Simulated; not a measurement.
## Ti chain started as a dimerised line: one chain at several levels of theory

Wanted: the relaxed geometry and the open channels of the Ti chain started as a dimerised line, by several methods.

Program: an electronic-structure code. Level of theory: DFT PBE, plane waves, PAW; relaxation of a chain's period, in the first sound run; inputs show where later runs differ. Results are calculated unless marked as measured.

**1. Starting point**

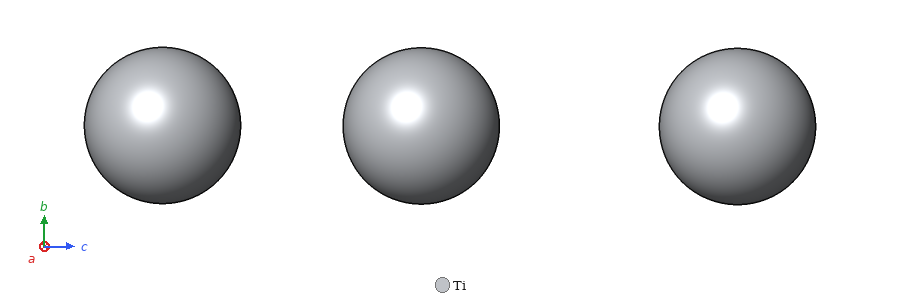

The starting structure, seen from the side, with the c axis across the page (titanium light grey). Some periodic images of atoms are drawn too.

The cell holds 2 atoms: 2 Ti. Its edges and angles: a = 7.500 Å, b = 7.500 Å, c = 6.080 Å, α = 90.0°, β = 90.0°, γ = 90.0°. Vacuum lies along a and b. The structure's axis is c.

Structure file:

```cif
data_structure
_symmetry_space_group_name_H-M 'P 1'
_symmetry_Int_Tables_number 1
_cell_length_a 7.5000
_cell_length_b 7.5000
_cell_length_c 6.0800
_cell_angle_alpha 90.000
_cell_angle_beta 90.000
_cell_angle_gamma 90.000
_cell_volume 342.00
loop_
_atom_site_label
_atom_site_type_symbol
_atom_site_fract_x
_atom_site_fract_y
_atom_site_fract_z
_atom_site_occupancy
Ti1 Ti 0.50000 0.50000 0.00000 1
Ti2 Ti 0.50000 0.50000 0.45000 1
```

**2. Relaxation of atoms and period, level PBE, cutoff 420 eV**

Band widths follow the bond lengths, so the chain is relaxed first. The atoms and the third cell vector are free; the box across stays fixed as vacuum. Moments are seeded so that a magnetic state can form if it lies lower. A Fermi-Dirac smearing is set since the result may be a metal. The pressure printed is a third of the stress's trace over the whole box, vacuum included; only the stress along the axis is relaxed.

input.yaml reads:

```yaml
crystal:
  lattice:
    - [7.5, 0.0, 0.0]
    - [0.0, 7.5, 0.0]
    - [0.0, 0.0, 6.08]
  atoms:
    - { symbol: Ti, position: [0.5, 0.5, 0.0], spin: 2.0 }
    - { symbol: Ti, position: [0.5, 0.5, 0.45], spin: 2.0 }
magnetization:
  spin_polarized: true
kpoints:
  mp_grid: { grid: [1, 1, 14] }
scf:
  occupations: { method: fermi_dirac, width: 0.05 }
hamiltonian:
  xc: pbe
relax:
  cell: { fix: [a, b, alpha, beta, gamma] }
  max_steps: 60
```

Command:

```console
> dft run input.yaml --threads 4 --pin off --max-ram 8192MiB --backend cpu --events-out ev --progress --plain --runs-dir out
```

Numbers of over 12 decimals in the logs are rounded to 6 here.

Log:

```text
Engine: dft, x86_64-unknown-linux-gnu
Pseudopotentials: kind: paw
Pseudopotential: Ti, paw, valence charge 12, recommended cutoff 420 eV (normal), Ti.paw
Functional definition: PBE
  parameter kappa = 0.804
  parameter beta = 0.066725
  exchange = pbe_x(kappa = kappa, mu = beta*pi^2/3)
  correlation = pbe_c(beta = beta)
Crystal: 2 atoms, lattice volume = 342.000 Å³
Basis set: ecut = 420 eV, 6669 PW (Γ), exchange–correlation on 108×108×90 points (8 copies of the dense FFT grid, shifted against one another)
Bands: 18, of which v1, the nominal top of the filled ones, is band 12 counted from 1 (11 counted from 0)
Symmetry: 16 space group operations
Space group: P4/mmm (ITA 123), of the structure as read, at distance tolerance 7.0e-5 Å
Magnetic group: BNS 123.339 (UNI 999), of the structure as read, at distance tolerance 7.0e-5 Å
k-points: 8 of 14
Non-local potential: Ti, projectors of the file, l = 0: 3, l = 1: 2, l = 2: 3, l = 3: 1
PAW form: soft (Blöchl's): semilocal exchange-correlation on the pseudo side does not see the compensation charge
PAW one-centre angular grid: Ti, 590 points (default); XC on 64 Gauss nodes
Initial density: superposition of atomic densities (neutral atoms: chi_scale 0, normalization atom)
Starting moments: Σ|m| = 4 μB on 2 of 2 sites
Initial wavefunctions: pseudopotential atomic-orbital guess
Functional: x = pbe(κ = 0.804, μ = 0.219515), c = pbe(β = 0.066725)
SCF iter   1: F=—  HF=-4991.189065 eV  |F-HF|=—  |Δ(HF+E_count)|=         —  Δρ=1.15e-2 (↑1.15e-2 ↓6.41e-3)  dr2=2.21e0  dr2_m=5.93e-2  M=4.914 μB ∫|m|=4.914 μB  β_m=0.30  ethr=3.10e-3  ⟨swp⟩=6.3  Hψ=3040  notcnv=0
Mixer restart at iter 1: flushing history
automatic band count: the SCF goes on with 22 bands, as 18 were too few: the levels above may hold too much charge
preconditioner: auto → Resta (q_TF=auto, 1.752 Å⁻¹)  ε∞=8.2  [insulator: Δε(μ)=0.115 eV  Ē_g=2.122 eV  σ=0.050 eV  W_gap=0.52  n_scr=30 (ndim 8)  ℏωp=5.7 eV  f_vac=0.557  D(μ)=7.88/eV (n_scr^D=46)  ε∞_Penn≈8.2  vacuum switching on, ρ_ref=3.3e-4 e/Å³]
spin=Collinear: Resta preconditioning applied to the charge; magnetization (m = ρ↑ − ρ↓) channel mixes plain (no charge-response kernel on spin).
SCF iter   2: F=—  HF=-4991.458901 eV  |F-HF|=—  |Δ(HF+E_count)|=   2.70e-1  Δρ=8.02e-3 (↑8.02e-3 ↓4.18e-3)  dr2=9.56e-1  dr2_m=4.83e-2  M=5.178 μB ∫|m|=5.178 μB  β_m=0.56  ethr=3.10e-3  ⟨swp⟩=2.4  Hψ=664  notcnv=0  defer=9
preconditioner: auto → LDOS  [metal: Δε(μ)=0.096 eV  Ē_g=2.123 eV  σ=0.050 eV  W_gap=0.40  n_scr=30 (ndim 8)  ℏωp=5.7 eV  f_vac=0.555  D(μ)=6.24/eV (n_scr^D=30)]
spin=Collinear: LDOS preconditioning applied to the charge; magnetization (m = ρ↑ − ρ↓) channel mixes plain (no charge-response kernel on spin).
SCF iter   3: F=—  HF=-4991.703248 eV  |F-HF|=—  |Δ(HF+E_count)|=   2.44e-1  Δρ=2.05e-3 (↑2.05e-3 ↓1.26e-3)  dr2=4.60e-2  dr2_m=5.15e-3  M=5.569 μB ∫|m|=5.569 μB  β_m=0.62  ethr=3.10e-3  ⟨swp⟩=2.2  Hψ=571  notcnv=0  defer=9
SCF iter   4: F=—  HF=-4991.733344 eV  |F-HF|=—  |Δ(HF+E_count)|=         —  Δρ=7.96e-4 (↑7.96e-4 ↓6.58e-4)  dr2=4.19e-3  dr2_m=1.08e-3  M=5.624 μB ∫|m|=5.624 μB  β_m=0.62  ethr=1.92e-4  ⟨swp⟩=2.2  Hψ=609  notcnv=0  defer=9
Mixer restart at iter 4: flushing history
SCF iter   5: F=—  HF=-4991.738006 eV  |F-HF|=—  |Δ(HF+E_count)|=   4.66e-3  Δρ=4.39e-4 (↑4.39e-4 ↓4.13e-4)  dr2=1.61e-3  dr2_m=3.87e-4  M=5.646 μB ∫|m|=5.646 μB  β_m=0.81  ethr=1.75e-5  ⟨swp⟩=2.2  Hψ=543  notcnv=0  defer=9
SCF iter   6: F=—  HF=-4991.741412 eV  |F-HF|=—  |Δ(HF+E_count)|=   3.41e-3  Δρ=2.60e-4 (↑2.60e-4 ↓1.66e-4)  dr2=4.53e-4  dr2_m=8.76e-5  M=5.672 μB ∫|m|=5.672 μB  β_m=0.74  ethr=6.71e-6  ⟨swp⟩=2.2  Hψ=612  notcnv=0  defer=11
SCF iter   7: F=—  HF=-4991.741852 eV  |F-HF|=—  |Δ(HF+E_count)|=   4.40e-4  Δρ=9.98e-5 (↑9.98e-5 ↓7.88e-5)  dr2=2.33e-5  dr2_m=2.01e-5  M=5.690 μB ∫|m|=5.690 μB  β_m=0.87  ethr=1.89e-6  ⟨swp⟩=2.6  Hψ=523  notcnv=0  defer=11
SCF iter   8: F=—  HF=-4991.742020 eV  |F-HF|=—  |Δ(HF+E_count)|=   1.68e-4  Δρ=3.77e-5 (↑3.77e-5 ↓3.34e-5)  dr2=4.84e-6  dr2_m=2.75e-6  M=5.699 μB ∫|m|=5.699 μB  β_m=0.93  ethr=9.71e-8  ⟨swp⟩=2.6  Hψ=618  notcnv=0  defer=11
SCF iter   9: F=—  HF=-4991.742052 eV  |F-HF|=—  |Δ(HF+E_count)|=   3.22e-5  Δρ=2.14e-5 (↑2.14e-5 ↓1.33e-5)  dr2=1.67e-6  dr2_m=6.45e-7  M=5.703 μB ∫|m|=5.703 μB  β_m=0.94  ethr=2.02e-8  ⟨swp⟩=2.9  Hψ=650  notcnv=0  defer=11
SCF iter  10: F=—  HF=-4991.742058 eV  |F-HF|=—  |Δ(HF+E_count)|=   5.50e-6  Δρ=6.73e-6 (↑6.73e-6 ↓3.48e-6)  dr2=2.63e-7  dr2_m=4.73e-8  M=5.705 μB ∫|m|=5.705 μB  β_m=0.97  ethr=6.97e-9  ⟨swp⟩=2.4  Hψ=622  notcnv=0  defer=11
SCF iter  11: F=-4991.742058 eV  HF=-4991.742058 eV  |F-HF|=1.34e-8  |Δ(HF+E_count)|=   3.32e-7  Δρ=2.51e-6 (↑2.51e-6 ↓1.37e-6)  dr2=1.18e-8  dr2_m=8.62e-9  M=5.706 μB ∫|m|=5.706 μB  ethr=4.17e-10  ⟨swp⟩=2.5  Hψ=1104  notcnv=0
SCF 1 converged in 11 iterations: F = -4991.742058 eV  dr2 = 1.18e-8
  greatest PAW one-centre occupation: 0.999 electrons in one spin orbital (limit 2), on the Ti atom at site 1 (counted from 0), in its partial waves of l = 0
relax step   1: F+E_penalty+E_count = -4991.74205792 eV  Δ(F+E_penalty+E_count) = +0.000e0 eV  max|allowed force component| = 9.596e-1 eV/Å  Δτ_max = 0.0000 Å  P = -0.921 GPa  Ω = 342.000 Å³  fix = [a, b, alpha, beta, gamma]  reactions: a -0.298, b -0.298 GPa  (11 SCF iters, dr2 threshold 1.00e-7 eV, accepted)
Crystal: 2 atoms, lattice volume = 329.984 Å³
Basis set: ecut = 420 eV, 6451 PW (Γ), exchange–correlation on 108×108×90 points (8 copies of the dense FFT grid, shifted against one another)
Bands: 22, of which v1, the nominal top of the filled ones, is band 12 counted from 1 (11 counted from 0)
Initial density: handed on by an earlier stage of this run
Starting moments: Σ|m| = 4 μB on 2 of 2 sites; this step starts from the density that it was given
Initial wavefunctions: those handed on with the density
iter 1 solved again at ethr=1.41e-4 eV; its pass at ethr=3.10e-3 eV (dr2=3.38e-2 eV) is discarded
SCF iter   1: F=—  HF=-4991.944814 eV  |F-HF|=—  |Δ(HF+E_count)|=         —  Δρ=2.33e-3 (↑2.33e-3 ↓1.23e-3)  dr2=3.53e-2  dr2_m=6.64e-3  M=5.623 μB ∫|m|=5.623 μB  β_m=0.30  ethr=1.41e-4  ⟨swp⟩=1.0  Hψ=1946  notcnv=0
preconditioner: auto → Resta (q_TF=auto, 1.763 Å⁻¹)  ε∞=6.5  [insulator: Δε(μ)=0.119 eV  Ē_g=2.466 eV  σ=0.050 eV  W_gap=0.53  n_scr=30 (ndim 8)  ℏωp=5.8 eV  f_vac=0.583  D(μ)=5.58/eV (n_scr^D=30)  ε∞_Penn≈6.5]
spin=Collinear: Resta preconditioning applied to the charge; magnetization (m = ρ↑ − ρ↓) channel mixes plain (no charge-response kernel on spin).
[...]
relax step   5: F+E_penalty+E_count = -4992.88578581 eV  Δ(F+E_penalty+E_count) = -1.850e-1 eV  max|allowed force component| = 8.968e-2 eV/Å  Δτ_max = 0.0059 Å  P = -0.392 GPa  Ω = 279.542 Å³  energy of the carried Pulay correction = +9.486e-4 eV  fix = [a, b, alpha, beta, gamma]  reactions: a -0.388, b -0.388 GPa  (11 SCF iters, dr2 threshold 2.00e-7 eV, accepted)
[...]
relax step   6: F+E_penalty+E_count = -4992.84200826 eV  Δ(F+E_penalty+E_count) = +4.378e-2 eV  max|allowed force component| = 6.379e-1 eV/Å  Δτ_max = 0.0849 Å  P = -0.034 GPa  Ω = 262.869 Å³  energy of the carried Pulay correction = +1.235e-3 eV  fix = [a, b, alpha, beta, gamma]  (10 SCF iters, dr2 threshold 2.00e-7 eV, rejected (line search))
[...]
relax step   7: F+E_penalty+E_count = -4992.89448455 eV  Δ(F+E_penalty+E_count) = -8.699e-3 eV  max|allowed force component| = 1.894e-2 eV/Å  Δτ_max = 0.0194 Å  P = -0.284 GPa  Ω = 274.910 Å³  energy of the carried Pulay correction = +1.027e-3 eV  fix = [a, b, alpha, beta, gamma]  reactions: a -0.393, b -0.393 GPa  (12 SCF iters, accepted)
[...]
relax step   8: F+E_penalty+E_count = -4992.89474082 eV  Δ(F+E_penalty+E_count) = -2.563e-4 eV  max|allowed force component| = 9.351e-4 eV/Å  Δτ_max = 0.0042 Å  P = -0.260 GPa  Ω = 273.940 Å³  energy of the carried Pulay correction = +1.043e-3 eV  fix = [a, b, alpha, beta, gamma]  reactions: a -0.394, b -0.394 GPa  (9 SCF iters, dr2 threshold 2.24e-8 eV, accepted)
Basis set: ecut = 420 eV, 5337 PW (Γ), exchange–correlation on 108×108×72 points (8 copies of the dense FFT grid, shifted against one another)
Initial wavefunctions: pseudopotential atomic-orbital guess (no wavefunctions were taken with the density)
iter 1 solved again at ethr=5.08e-7 eV; its pass at ethr=3.10e-3 eV (dr2=1.22e-4 eV) is discarded
SCF iter   1: F=—  HF=-4992.892855 eV  |F-HF|=—  |Δ(HF+E_count)|=         —  Δρ=6.34e-5 (↑6.34e-5 ↓5.27e-5)  dr2=2.20e-5  dr2_m=3.38e-7  M=0.628 μB ∫|m|=0.641 μB  β_m=0.65  ethr=5.08e-7  ⟨swp⟩=3.0  Hψ=2546  notcnv=0
preconditioner: auto → LDOS  [metal: Δε(μ)=0.046 eV  Ē_g=3.001 eV  σ=0.050 eV  W_gap=0.22  n_scr=8 (ndim 8)  ℏωp=6.3 eV  f_vac=0.602  D(μ)=4.23/eV (n_scr^D=18)]
spin=Collinear: LDOS preconditioning applied to the charge; magnetization (m = ρ↑ − ρ↓) channel mixes plain (no charge-response kernel on spin).
SCF iter   2: F=—  HF=-4992.892783 eV  |F-HF|=—  |Δ(HF+E_count)|=   7.20e-5  Δρ=3.02e-5 (↑2.46e-5 ↓3.02e-5)  dr2=8.10e-6  dr2_m=4.67e-8  M=0.629 μB ∫|m|=0.641 μB  β_m=0.53  ethr=9.19e-8  ⟨swp⟩=2.6  Hψ=520  notcnv=0
SCF iter   3: F=—  HF=-4992.892784 eV  |F-HF|=—  |Δ(HF+E_count)|=   1.50e-6  Δρ=1.67e-5 (↑8.52e-6 ↓1.67e-5)  dr2=1.79e-6  dr2_m=9.79e-8  M=0.630 μB ∫|m|=0.642 μB  β_m=0.77  ethr=3.37e-8  ⟨swp⟩=1.0  Hψ=352  notcnv=0
SCF iter   4: F=—  HF=-4992.892786 eV  |F-HF|=—  |Δ(HF+E_count)|=   2.01e-6  Δρ=4.49e-6 (↑2.54e-6 ↓4.49e-6)  dr2=1.83e-7  dr2_m=6.77e-9  M=0.630 μB ∫|m|=0.642 μB  β_m=0.75  ethr=7.47e-9  ⟨swp⟩=2.0  Hψ=409  notcnv=0
SCF iter   5: F=—  HF=-4992.892786 eV  |F-HF|=—  |Δ(HF+E_count)|=   6.05e-8  Δρ=1.76e-6 (↑1.76e-6 ↓1.70e-6)  dr2=1.21e-8  dr2_m=5.22e-9  M=0.630 μB ∫|m|=0.642 μB  β_m=0.71  ethr=7.61e-10  ⟨swp⟩=2.0  Hψ=483  notcnv=0
SCF iter   6: F=—  HF=-4992.892786 eV  |F-HF|=—  |Δ(HF+E_count)|=   2.11e-8  Δρ=1.04e-6 (↑8.14e-7 ↓1.04e-6)  dr2=1.97e-9  dr2_m=1.57e-9  M=0.630 μB ∫|m|=0.642 μB  β_m=0.86  ethr=5.06e-11  ⟨swp⟩=2.3  Hψ=489  notcnv=0
SCF iter   7: F=—  HF=-4992.892786 eV  |F-HF|=—  |Δ(HF+E_count)|=   2.70e-9  Δρ=5.60e-7 (↑5.60e-7 ↓2.87e-7)  dr2=1.78e-9  dr2_m=2.01e-10  M=0.630 μB ∫|m|=0.642 μB  β_m=0.75  ethr=8.20e-12  ⟨swp⟩=2.0  Hψ=533  notcnv=0
SCF iter   8: F=—  HF=-4992.892786 eV  |F-HF|=—  |Δ(HF+E_count)|=  1.99e-10  Δρ=1.71e-7 (↑1.71e-7 ↓1.33e-7)  dr2=7.84e-11  dr2_m=3.57e-11  M=0.630 μB ∫|m|=0.642 μB  β_m=0.87  ethr=7.42e-12  ⟨swp⟩=2.2  Hψ=466  notcnv=0
SCF iter   9: F=—  HF=-4992.892786 eV  |F-HF|=—  |Δ(HF+E_count)|=  2.06e-10  Δρ=2.66e-8 (↑2.66e-8 ↓2.65e-8)  dr2=6.75e-12  dr2_m=5.21e-13  M=0.630 μB ∫|m|=0.642 μB  β_m=0.78  ethr=1.00e-12  ⟨swp⟩=2.2  Hψ=532  notcnv=0
SCF iter  10: F=-4992.892786 eV  HF=-4992.892786 eV  |F-HF|=4.55e-12  |Δ(HF+E_count)|=  4.55e-12  Δρ=1.82e-8 (↑1.47e-8 ↓1.82e-8)  dr2=4.77e-13  dr2_m=5.60e-13  M=0.630 μB ∫|m|=0.642 μB  ethr=1.00e-12  ⟨swp⟩=4.2  Hψ=1225  notcnv=0
SCF 9 converged in 10 iterations: F = -4992.892786 eV  dr2 = 4.77e-13
relax step   9: F+E_penalty+E_count = -4992.89278621 eV  Δ(F+E_penalty+E_count) = +1.955e-3 eV  max|allowed force component| = 3.744e-3 eV/Å  Δτ_max = 0.0000 Å  P = -0.255 GPa  Ω = 273.940 Å³  fix = [a, b, alpha, beta, gamma]  reactions: a -0.389, b -0.389 GPa  stress off target by 1.33e-2 GPa on what of the cell is left free  SCF on the basis re-selected at this cell (its energy is not comparable with the rows above)  (10 SCF iters)
basis re-selected at this cell: Δ(F+E_penalty+E_count) = +1.955e-3 eV, ΔP = +0.005 GPa vs the last step (what re-selecting the basis moved, of the pressure what is left beyond the Pulay correction that the steps carried, after the strain that the cell walked since its last selection, with what the two solves' SCF thresholds leave and, on support functions, any second-order correction that the steps lacked; it is no measure of the basis error at this ecutwfc). The dense FFT grid was sized anew with the basis: this SCF ran on 54×54×36 points, the steps before it on 54×54×45, so part of this shift can come from that change (see relax.cell in the input reference). [rest of the remark cut]
SCF converged after 10 iterations
Magnetization: 0.6296 μB (12.3148 up, 11.6852 down)
Absolute magnetization: 0.6415 μB (∫|ρ↑−ρ↓|, with the PAW one-centre terms)
Spin contamination: 0.0031 ħ² per cell (⟨S²⟩ above its minimum at these occupations)
Per-site moments (μB) at R_I (Å): [(0.108914, 0.783173), (0.108914, 0.783173)]
Free energy (F): -4992.892786 eV
Harris-Foulkes:  -4992.892786 eV  (|F-HF|=4.55e-12)
Internal energy: -4992.856982 eV  (E = F + TS)
E sigma→0 (E₀):  -4992.874884 eV
Entropy (-TS):   -0.035804 eV (-17.902 meV/atom)
Fermi energy:    -1.357383 eV
--- Per-component energies (eV) ---
  E_band       = -655.709805
  E_kinetic    = 550.828447
  E_local      = -5068.611325  (includes V_loc(G=0)·N_el)
  E_nonlocal   = 26.857514
  E_hartree    = 2212.524940
  E_xc         = -190.059596
  E_vxc        = -237.183752  (∫ρ·V_xc dr)
  E_paw        = -2102.088318  (= ΣΔE_a)
  E_vpaw       = -352.650802  (= ΣTr[D̂ρ^β])
  E_aug_tail   = 0.000254  (compensation charges beyond the density's cutoff)
  E_ewald      = -422.308899
  E_smearing   = -0.035804  (= −TS)
  E_closure    = -0.000000  (closes the sum)
  Σ components = -4992.892786   (vs F -4992.892786, Δ=0.00e0)
--- Forces (eV/Å), atoms counted from 1 ---
  atom   1  Ti     0.00000000     0.00000000    -0.00374392
  atom   2  Ti     0.00000000     0.00000000     0.00374392
  max |Σ_I F_I| component: 4.34e-19 eV/Å
--- Stress (GPa, compression-positive) ---
       -0.388641       0.000000       0.000000
        0.000000      -0.388641       0.000000
        0.000000       0.000000       0.013298
  P = ⅓ Tr σ = -0.2547 GPa (-2.547 kbar)
--- Relaxed structure (8 steps of the walk, 7 accepted, 1 SCFs on fresh bases) ---
  F+E_penalty+E_count = -4992.89278621 eV   max|allowed force component| = 3.744e-3 eV/Å   (the final SCF, on the basis selected at the relaxed cell)
  cell:  # Å, volume = 273.9396 Å³
    - [7.5, 0.0, 0.0]
    - [0.0, 7.5, 0.0]
    - [0.0, 0.0, 4.870037]
  atoms:
    - { symbol: Ti, position: [0.5, 0.5, 0.030073] }
    - { symbol: Ti, position: [0.5, 0.5, 0.419927] }
```

The job ended after 48 s (4 threads of AMD EPYC 9R14 (Zen 4), shared host; peak memory 0.72 GiB).

Step by step:

| step | energy less that of the first step (eV) | largest force component (eV/Å) | pressure (GPa) | volume (Å³) |
| --- | --- | --- | --- | --- |
| 1 | 0.0000 | 0.9596 | -0.92 | 342.00 |
| 2 | -0.2059 | 0.7327 | -0.71 | 329.98 |
| 3 | -0.4638 | 0.2096 | -0.64 | 313.37 |
| 4 | -0.9587 | 1.4193 | -1.22 | 296.64 |
| 5 | -1.1437 | 0.0897 | -0.39 | 279.54 |
| 6 | -1.0999 | 0.6379 | -0.03 | 262.87 |
| 7 | -1.1524 | 0.0189 | -0.28 | 274.91 |
| 8 | -1.1527 | 0.0009 | -0.26 | 273.94 |
| 9* | -1.1507 | 0.0037 | -0.25 | 273.94 |

Relaxation steps marked * repeat the geometry before them on a plane-wave basis chosen anew for their cell, so energy and pressure can jump there. Relaxation step 6 was tried and not accepted.

The run keeps the 16 symmetry operations that it works with, so distortions that break them were not tested.

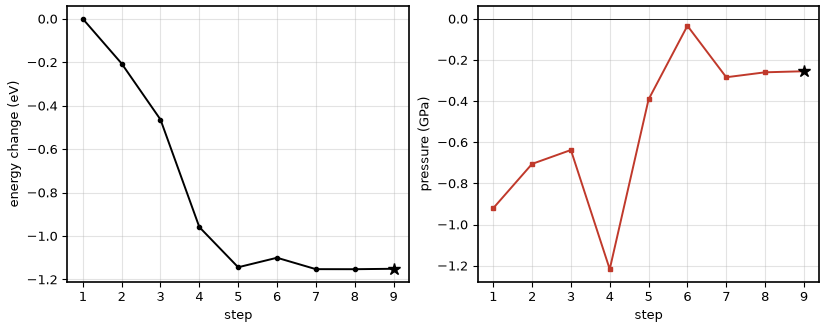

Energy and pressure along the relaxation. Stars mark steps on a basis chosen anew.

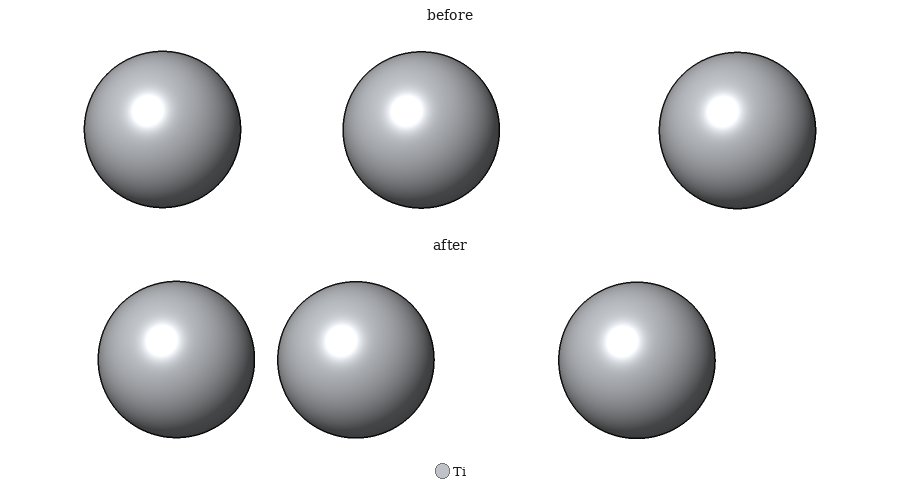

The structure before and after the relaxation, drawn at the same scale.

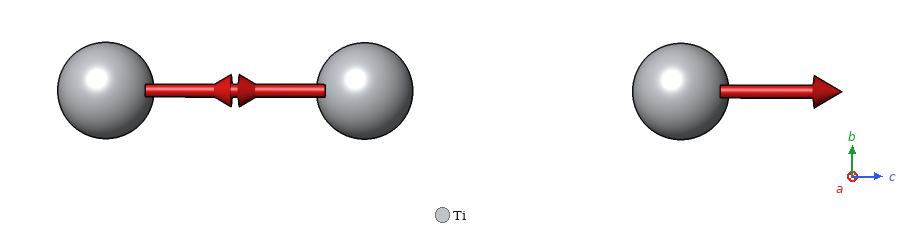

Displacements in the relaxation, exaggerated, measured against the changing cell; the longest in the cell stands for 0.15 Å. Some periodic images of atoms are drawn too.

| cell as run | before | after | change |
| --- | --- | --- | --- |
| c (Å) | 6.080 | 4.870 | -19.9 % |

The atoms that moved most (Å, along periodic axes as changes of fractional coordinates times the final cell, across vacuum about the mean position):

| atom | dx | dy | dz | length |
| --- | --- | --- | --- | --- |
| Ti1 | 0.000 | 0.000 | 0.146 | 0.146 |
| Ti2 | 0.000 | 0.000 | -0.146 | 0.146 |

Final coordinates:

```xyz
2
Lattice="7.5000 0.0000 0.0000 0.0000 7.5000 0.0000 0.0000 0.0000 4.8700" Properties=species:S:1:pos:R:3
Ti    3.7500    3.7500    0.1465
Ti    3.7500    3.7500    2.0451
```

Numbers from this step:

- energy at zero smearing: -4992.8749 eV
- total moment: 0.6296 μB
- absolute moment: 0.6415 μB
- cell length along the wire: 4.870 Å

Site moment by atom:

| atom | site moment (μB) |
| --- | --- |
| Ti1 | 0.109 |
| Ti2 | 0.109 |

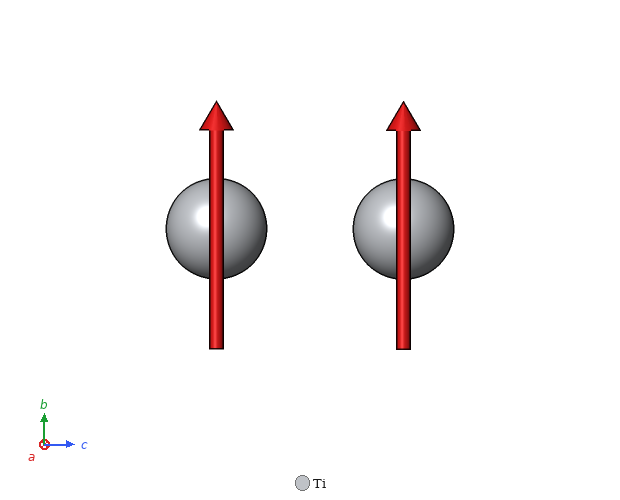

Site moment as arrows, the longest 0.109 μB. Up and down stand for the sign. Arrows give size and sign along the axis of quantisation, drawn up and down the page.

The cell's length comes to 4.870 Å with an absolute moment of 0.64 μB a cell. That is -20 % against the start, more than a small adjustment.

(Part 1 of 4 ends here.)

[Logs are printed without paths, hosts, clocks, repeated set-up lines and the standing remarks that a program may print on its own settings, such as how far it seeks lower states.]

[Hosts, paths, dates, database ids (printed as entryN), source tags and the programs' standing remarks are cut or masked in the printed files.]
